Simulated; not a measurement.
# Geometry relaxation of CH₃FZn

CH₃FZn, computed with RKS r2SCAN-D4/def2-SVP.

Figures and captions count atoms from 1; the log counts them from 0 in places.

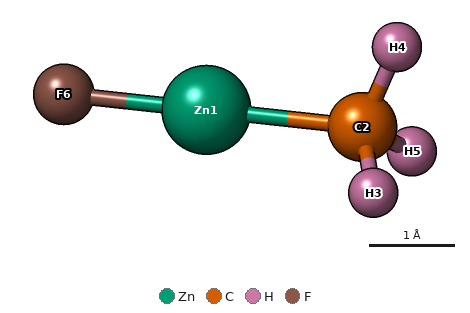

*The starting structure (ball-and-stick view, seen at a tilt; atoms are numbered from 1 in the order of the input). Sticks mark near contacts.*

Results in brief

| quantity | value |
| --- | --- |
| outcome | converged |
| total energy | −52211.2463 eV |
| mean-field energy | −52211.2307 eV |
| largest force (length of the vector) at the end | under 0.001 eV/Å |
| hardware | 1 thread of Intel Xeon @ 2.50GHz (Skylake/Cascade Lake), 189 GiB of memory available, shared host |
| wall time | 33 s |
| peak memory | 0.16 GiB |

Input file
```yaml
crystal:
  periodic: [false, false, false]
  atoms:
    - { symbol: Zn, position_ang: [-0.006085, 0.00279, -1.1829] }
    - { symbol: C, position_ang: [0.003874, -0.002059, 0.737659] }
    - { symbol: H, position_ang: [-0.452163, 0.92796, 1.132432] }
    - { symbol: H, position_ang: [1.041089, -0.07173, 1.122466] }
    - { symbol: H, position_ang: [-0.571302, -0.865101, 1.128904] }
    - { symbol: F, position_ang: [-0.015423, 0.00814, -2.938571] }
basis:
  gaussian: { orbitals: def2-SVP }
hamiltonian:
  xc: r2scan
  dispersion: d4
output:
  forces: true
relax:
  f_tol: 0.003
  max_steps: 120
```

Launch command:
```bash
dft run input.yaml --threads 1 --pin off --max-ram 2560MiB --backend cpu --events-out ev --progress --plain --runs-dir out
```

Output
```
The last accepted step is kept in [file] (removed where the run ends without a failure and the disk answers)
Engine: dft, x86_64-unknown-linux-gnu
Functional definition: r2SCAN
  parameter k0 = 0.174
  parameter k1 = 0.065
  parameter a1 = 4.9479
  exchange = r2scan_x(k0 = k0, k1 = k1, a1 = a1)
  correlation = r2scan_c
838 factors; their error is unknown
mean field evaluation 1: about -52200.9707 eV, gradient 7.3e1 eV
mean field evaluation 2: about -52175.0704 eV, gradient 1.4e2 eV
mean field evaluation 4: about -52211.0583 eV, gradient 1.0e1 eV
mean field evaluation 8: about -52211.2242 eV, gradient 1.2e-1 eV
mean field -52211.22420229 eV, -1918.7270993951 hartree, gradient 6.6e-5 eV, S^2 0.000000; 0 other end points of the search recorded, 0 dependent functions left out
the calculation of the forces begins
reference -52211.22421861 eV, -1918.7270999949 hartree; 24, 24 occupied and 50, 50 virtual orbitals, 838 factors
relax step   1: F+E_penalty+E_count = -52211.23978966 eV  Δ(F+E_penalty+E_count) = +0.000e0 eV  max|allowed force component| = 3.779e-1 eV/Å  Δτ_max = 0.0000 Å  (24 SCF iters, accepted)
these checks for a lower state are left out or cut short: starts, cluster_reference, orbital_swaps, neighbouring_geometries, increment
838 factors; their error is unknown
mean field evaluation 16: about -52211.2695 eV, gradient 6.8e-4 eV
mean field -52211.22949725 eV, -1918.7272939817 hartree, gradient 1.2e-5 eV, S^2 0.000000; 0 other end points of the search recorded, 0 dependent functions left out
the calculation of the forces begins
reference -52211.22951359 eV, -1918.7272945821 hartree; 24, 24 occupied and 50, 50 virtual orbitals, 838 factors
relax step   2: F+E_penalty+E_count = -52211.24510207 eV  Δ(F+E_penalty+E_count) = -5.312e-3 eV  max|allowed force component| = 2.012e-1 eV/Å  Δτ_max = 0.0091 Å  (29 SCF iters, accepted)
these checks for a lower state are left out or cut short: starts, cluster_reference, orbital_swaps, neighbouring_geometries, increment
838 factors; their error is unknown
mean field -52211.23068444 eV, -1918.7273376098 hartree, gradient 1.2e-5 eV, S^2 0.000000; 0 other end points of the search recorded, 0 dependent functions left out
the calculation of the forces begins
reference -52211.23070079 eV, -1918.7273382107 hartree; 24, 24 occupied and 50, 50 virtual orbitals, 838 factors
relax step   3: F+E_penalty+E_count = -52211.24631243 eV  Δ(F+E_penalty+E_count) = -1.210e-3 eV  max|allowed force component| = 8.624e-3 eV/Å  Δτ_max = 0.0105 Å  (30 SCF iters, accepted)
these checks for a lower state are left out or cut short: starts, cluster_reference, orbital_swaps, neighbouring_geometries, increment
838 factors; their error is unknown
mean field evaluation 32: about -52211.2307 eV, gradient 5.2e-5 eV
mean field -52211.23068839 eV, -1918.7273377551 hartree, gradient 5.2e-5 eV, S^2 0.000000; 0 other end points of the search recorded, 0 dependent functions left out
the calculation of the forces begins
reference -52211.23070474 eV, -1918.7273383560 hartree; 24, 24 occupied and 50, 50 virtual orbitals, 838 factors
relax step   4: F+E_penalty+E_count = -52211.24631561 eV  Δ(F+E_penalty+E_count) = -3.178e-6 eV  max|allowed force component| = 3.476e-3 eV/Å  Δτ_max = 0.0004 Å  (19 SCF iters, accepted)
these checks for a lower state are left out or cut short: starts, cluster_reference, orbital_swaps, neighbouring_geometries, increment
838 factors; their error is unknown
mean field -52211.23068864 eV, -1918.7273377644 hartree, gradient 6.1e-6 eV, S^2 0.000000; 0 other end points of the search recorded, 0 dependent functions left out
the calculation of the forces begins
reference -52211.23070499 eV, -1918.7273383653 hartree; 24, 24 occupied and 50, 50 virtual orbitals, 838 factors
relax step   5: F+E_penalty+E_count = -52211.24631585 eV  Δ(F+E_penalty+E_count) = -2.401e-7 eV  max|allowed force component| = 2.294e-4 eV/Å  Δτ_max = 0.0001 Å  (19 SCF iters, accepted)
```

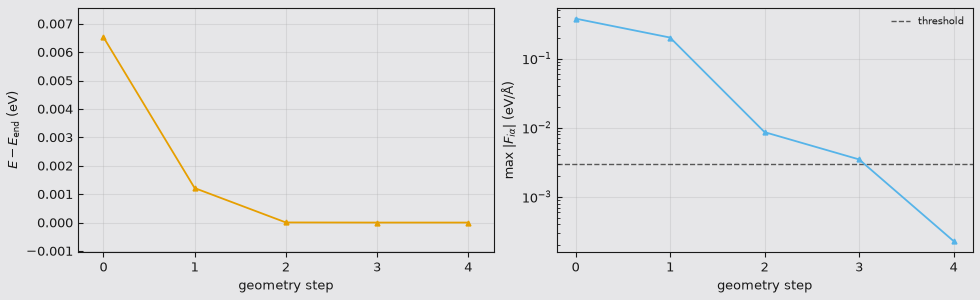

*Progress of the relaxation, step by step (the first geometry is step 0 here and step 1 in the log).*

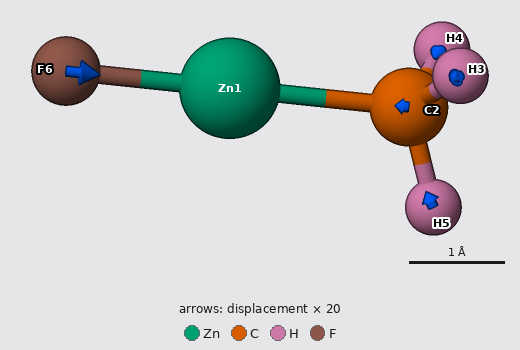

*The starting structure with the displacements as blue arrows, magnified 20 times (ball-and-stick view, seen at a tilt). The two geometries are laid on each other by the best rigid fit.*

After 4 geometry steps the energy has fallen by 0.007 eV. The largest force component goes from 0.38 to 0.00023 eV/Å. The atom that moves furthest after the best rigid fit is F6 (0.019 Å). Largest moves by element: F 0.019 Å, H 0.010 Å, C 0.008 Å, Zn 0.004 Å. Among the contacts that change: Zn1–F6 1.756 → 1.740 Å, Zn1–C2 1.921 → 1.909 Å, C2–H3 1.108 → 1.102 Å. (Atoms are counted from 1 in the order of the input.)

```
838 factors; their error is unknown
mean field -52211.23068864 eV, -1918.7273377644 hartree, gradient 1.9e-5 eV, S^2 0.000000; 1 other end points of the search recorded, 0 dependent functions left out
the calculation of the forces begins
reference -52211.23070499 eV, -1918.7273383653 hartree; 24, 24 occupied and 50, 50 virtual orbitals, 838 factors
Total energy: -52211.24633220 eV, -1918.7279126545 hartree
Atom 0 at    -0.006143     0.003093    -1.179191 Å, force    -0.000011     0.000043    -0.000007 eV/Å
Atom 1 at     0.003809    -0.001947     0.729615 Å, force    -0.000002     0.000003    -0.000230 eV/Å
Atom 2 at    -0.448443     0.920348     1.127784 Å, force    -0.000007     0.000014     0.000044 eV/Å
Atom 3 at     1.032626    -0.071186     1.117480 Å, force     0.000029    -0.000003     0.000030 eV/Å
Atom 4 at    -0.566613    -0.858087     1.123746 Å, force    -0.000017    -0.000027     0.000026 eV/Å
Atom 5 at    -0.015246     0.007779    -2.919444 Å, force     0.000008    -0.000029     0.000137 eV/Å
Dipole moment:     0.002677    -0.001386     0.511204 e Å
```

Trajectory as extended XYZ (Å, eV, eV/Å), 5 frames, from step=1 to step=5
```
6
Properties=species:S:1:pos:R:3:forces:R:3 step=1 energy=-52211.23979
Zn   -0.0061    0.0028   -1.1829   -0.0013   0.0013  -0.2129
C     0.0039   -0.0021    0.7377    0.0001  -0.0002   0.0156
H    -0.4522    0.9280    1.1324    0.0992  -0.2020  -0.0609
H     1.0411   -0.0717    1.1225   -0.2251   0.0151  -0.0591
H    -0.5713   -0.8651    1.1289    0.1250   0.1873  -0.0605
F    -0.0154    0.0081   -2.9386    0.0021  -0.0015   0.3779
6
Properties=species:S:1:pos:R:3:forces:R:3 step=2 energy=-52211.24510
Zn   -0.0061    0.0029   -1.1812   -0.0007   0.0007  -0.1157
C     0.0038   -0.0020    0.7335   -0.0002   0.0001  -0.0393
H    -0.4494    0.9223    1.1303    0.0237  -0.0483  -0.0156
H     1.0348   -0.0713    1.1202   -0.0538   0.0036  -0.0152
H    -0.5678   -0.8599    1.1266    0.0298   0.0447  -0.0155
F    -0.0153    0.0080   -2.9295    0.0011  -0.0008   0.2012
6
Properties=species:S:1:pos:R:3:forces:R:3 step=3 energy=-52211.24631
Zn   -0.0061    0.0030   -1.1790    0.0000   0.0001   0.0057
C     0.0038   -0.0020    0.7299    0.0000   0.0000  -0.0086
H    -0.4485    0.9205    1.1274   -0.0004   0.0009   0.0032
H     1.0328   -0.0712    1.1172    0.0011  -0.0001   0.0032
H    -0.5667   -0.8582    1.1235   -0.0006  -0.0009   0.0032
F    -0.0153    0.0078   -2.9190    0.0000  -0.0001  -0.0066
6
Properties=species:S:1:pos:R:3:forces:R:3 step=4 energy=-52211.24632
Zn   -0.0061    0.0031   -1.1792    0.0000   0.0001   0.0010
C     0.0038   -0.0020    0.7297    0.0000   0.0000  -0.0035
H    -0.4485    0.9204    1.1277   -0.0002   0.0004   0.0009
H     1.0327   -0.0712    1.1174    0.0005   0.0000   0.0009
H    -0.5666   -0.8581    1.1237   -0.0003  -0.0004   0.0009
F    -0.0153    0.0078   -2.9194    0.0000  -0.0001  -0.0003
6
Properties=species:S:1:pos:R:3:forces:R:3 step=5 energy=-52211.24632
Zn   -0.0061    0.0031   -1.1792    0.0000   0.0000   0.0000
C     0.0038   -0.0019    0.7296    0.0000   0.0000  -0.0002
H    -0.4484    0.9203    1.1278    0.0000   0.0000   0.0000
H     1.0326   -0.0712    1.1175    0.0000   0.0000   0.0000
H    -0.5666   -0.8581    1.1237    0.0000   0.0000   0.0000
F    -0.0152    0.0078   -2.9194    0.0000   0.0000   0.0001
```
